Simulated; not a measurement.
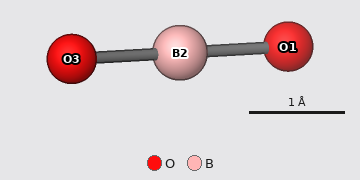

Figure 1. The starting structure (ball-and-stick view, seen at a tilt; atoms are numbered from 1 in the order of the input).

# BO2: geometry relaxation

The run: geometry relaxation of BO2, multiplicity 2. Method and program: UKS PBE0-D4/def2-TZVPPD.

Figures and captions count atoms from 1; the log counts them from 0 in places.

### Input
```yaml
crystal:
  periodic: [false, false, false]
  atoms:
    - { symbol: O, position_ang: [0.0, 0.0, -1.2725267] }
    - { symbol: B, position_ang: [0.0, 0.0, 0.0] }
    - { symbol: O, position_ang: [0.0, 0.0, 1.2725267] }
magnetization:
  spin_polarized: true
  initial_magnetization: 1
basis:
  gaussian: { orbitals: def2-TZVPPD.json }
hamiltonian:
  xc: pbe0
  dispersion: d4
relax:
  f_tol: 0.002
  max_steps: 150
```

Hardware: 2 threads of Intel Xeon (Sapphire Rapids), 64 GiB of memory available, shared host.

Launched with:
```bash
dft run input.yaml --threads 2 --pin off --max-ram 5120MiB --backend cpu --events-out ev --progress --plain --runs-dir out
```

### Log
```
The last accepted step is kept in [file] (removed where the run ends without a failure and the disk answers)
Engine: dft, x86_64-unknown-linux-gnu
Functional definition: PBE0
  parameter a = 0.25
  parameter kappa = 0.804
  parameter beta = 0.06672455060314922
  exchange = (1 - a)*pbe_x(kappa = kappa, mu = beta*pi^2/3) + a*exact_x
  correlation = pbe_c(beta = beta)
533 factors; their error is unknown
mean field evaluation 1: about -4763.2168 eV, gradient 3.3e1 eV
mean field evaluation 2: about -4758.6566 eV, gradient 5.0e1 eV
mean field evaluation 4: about -4766.7966 eV, gradient 8.4e-1 eV
mean field evaluation 8: about -4766.8172 eV, gradient 1.2e-2 eV
mean field evaluation 16: about -4766.8172 eV, gradient 4.8e-5 eV
mean field -4766.81716998 eV, -175.1772999322 hartree, gradient 4.8e-5 eV, S^2 0.783055; 0 other end points of the search recorded, 0 dependent functions left out
the calculation of the forces begins
reference -4766.81720993 eV, -175.1773014001 hartree; 11, 10 occupied and 106, 107 virtual orbitals, 533 factors
relax step   1: F+E_penalty+E_count = -4766.84144746 eV  Δ(F+E_penalty+E_count) = +0.000e0 eV  max|allowed force component| = 8.742e-1 eV/Å  Δτ_max = 0.0000 Å  (34 SCF iters, accepted)
these checks for a lower state are left out or cut short: starts, cluster_reference, orbital_swaps, neighbouring_geometries, increment
533 factors; their error is unknown
mean field -4766.82790737 eV, -175.1776945239 hartree, gradient 1.2e-5 eV, S^2 0.781778; 0 other end points of the search recorded, 0 dependent functions left out
the calculation of the forces begins
reference -4766.82794725 eV, -175.1776959893 hartree; 11, 10 occupied and 106, 107 virtual orbitals, 533 factors
relax step   2: F+E_penalty+E_count = -4766.85221519 eV  Δ(F+E_penalty+E_count) = -1.077e-2 eV  max|allowed force component| = 2.075e-1 eV/Å  Δτ_max = 0.0099 Å  (36 SCF iters, accepted)
these checks for a lower state are left out or cut short: starts, cluster_reference, orbital_swaps, neighbouring_geometries, increment
533 factors; their error is unknown
mean field evaluation 32: about -4766.8285 eV, gradient 1.1e-5 eV
mean field -4766.82851368 eV, -175.1777168052 hartree, gradient 1.1e-5 eV, S^2 0.781396; 0 other end points of the search recorded, 0 dependent functions left out
the calculation of the forces begins
reference -4766.82855353 eV, -175.1777182698 hartree; 11, 10 occupied and 106, 107 virtual orbitals, 533 factors
relax step   3: F+E_penalty+E_count = -4766.85283061 eV  Δ(F+E_penalty+E_count) = -6.154e-4 eV  max|allowed force component| = 5.508e-3 eV/Å  Δτ_max = 0.0030 Å  (38 SCF iters, accepted)
these checks for a lower state are left out or cut short: starts, cluster_reference, orbital_swaps, neighbouring_geometries, increment
533 factors; their error is unknown
mean field -4766.82851426 eV, -175.1777168265 hartree, gradient 2.1e-5 eV, S^2 0.781413; 0 other end points of the search recorded, 0 dependent functions left out
the calculation of the forces begins
reference -4766.82855411 eV, -175.1777182911 hartree; 11, 10 occupied and 106, 107 virtual orbitals, 533 factors
relax step   4: F+E_penalty+E_count = -4766.85283078 eV  Δ(F+E_penalty+E_count) = -1.646e-7 eV  max|allowed force component| = 4.325e-3 eV/Å  Δτ_max = 0.0001 Å  (26 SCF iters, accepted)
these checks for a lower state are left out or cut short: starts, cluster_reference, orbital_swaps, neighbouring_geometries, increment
533 factors; their error is unknown
mean field -4766.82851434 eV, -175.1777168295 hartree, gradient 7.5e-6 eV, S^2 0.781405; 0 other end points of the search recorded, 0 dependent functions left out
the calculation of the forces begins
reference -4766.82855419 eV, -175.1777182941 hartree; 11, 10 occupied and 106, 107 virtual orbitals, 533 factors
relax step   5: F+E_penalty+E_count = -4766.85283104 eV  Δ(F+E_penalty+E_count) = -2.643e-7 eV  max|allowed force component| = 9.560e-7 eV/Å  Δτ_max = 0.0001 Å  (26 SCF iters, accepted)
```

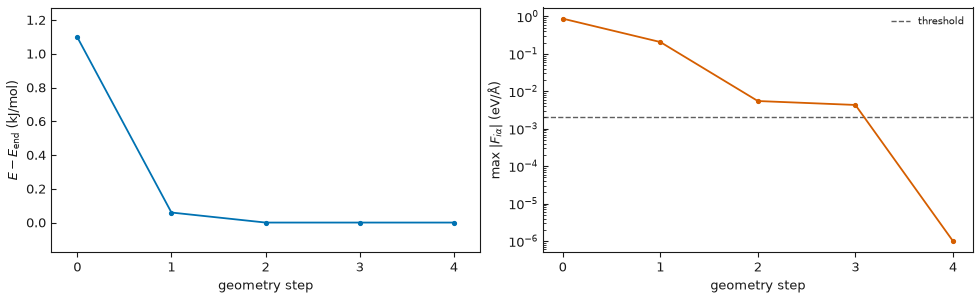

Figure 2. Progress of the relaxation, step by step (the first geometry is step 0 here and step 1 in the log). The largest moves after the best rigid fit, 0.013 Å, are those of O1 and O3. B stays in place. Distances before and after: B2–O3 1.273 → 1.260 Å. The energy falls by 1.10 kJ/mol in 4 geometry steps. Largest force component: 0.87 eV/Å at the start, under 0.0001 eV/Å at the end. (Atoms are counted from 1 in the order of the input.)

```
533 factors; their error is unknown
mean field -4766.82851434 eV, -175.1777168295 hartree, gradient 9.1e-6 eV, S^2 0.781405; 1 other end points of the search recorded, 0 dependent functions left out
the calculation of the forces begins
reference -4766.82855419 eV, -175.1777182941 hartree; 11, 10 occupied and 106, 107 virtual orbitals, 533 factors
Total energy: -4766.85287090 eV, -175.1786119166 hartree
Atom 0 at    -0.000000    -0.000000    -1.259674 Å, force    -0.000000    -0.000000    -0.000001 eV/Å
Atom 1 at     0.000000     0.000000    -0.000000 Å, force     0.000000     0.000000     0.000000 eV/Å
Atom 2 at    -0.000000    -0.000000     1.259674 Å, force    -0.000000    -0.000000     0.000001 eV/Å
Dipole moment:     0.000000    -0.000000     0.000000 e Å
```

### Trajectory as extended XYZ (Å, eV, eV/Å), 5 frames, from step=1 to step=5
```
3
Properties=species:S:1:pos:R:3:forces:R:3 step=1 energy=-4766.84145
O     0.0000    0.0000   -1.2725    0.0000   0.0000   0.8742
B     0.0000    0.0000    0.0000    0.0000   0.0000   0.0000
O     0.0000    0.0000    1.2725    0.0000   0.0000  -0.8742
3
Properties=species:S:1:pos:R:3:forces:R:3 step=2 energy=-4766.85221
O     0.0000    0.0000   -1.2626    0.0000   0.0000   0.2075
B     0.0000    0.0000    0.0000    0.0000   0.0000   0.0000
O     0.0000    0.0000    1.2626    0.0000   0.0000  -0.2075
3
Properties=species:S:1:pos:R:3:forces:R:3 step=3 energy=-4766.85283
O     0.0000    0.0000   -1.2596    0.0000   0.0000  -0.0055
B     0.0000    0.0000    0.0000    0.0000   0.0000   0.0000
O     0.0000    0.0000    1.2596    0.0000   0.0000   0.0055
3
Properties=species:S:1:pos:R:3:forces:R:3 step=4 energy=-4766.85283
O     0.0000    0.0000   -1.2597    0.0000   0.0000   0.0043
B     0.0000    0.0000    0.0000    0.0000   0.0000   0.0000
O     0.0000    0.0000    1.2597    0.0000   0.0000  -0.0043
3
Properties=species:S:1:pos:R:3:forces:R:3 step=5 energy=-4766.85283
O     0.0000    0.0000   -1.2597    0.0000   0.0000   0.0000
B     0.0000    0.0000    0.0000    0.0000   0.0000   0.0000
O     0.0000    0.0000    1.2597    0.0000   0.0000   0.0000
```

### Summary

| quantity | value |
| --- | --- |
| outcome | converged |
| total energy | −4766.8529 eV |
| mean-field energy | −4766.8286 eV |
| ⟨S²⟩ | 0.781 |
| SCF solution under orbital rotations | stable |
| largest force (length of the vector) at the end | under 0.001 eV/Å |
| wall time | 6.7 s (CPU time 13 s) |
| peak memory | 0.19 GiB |
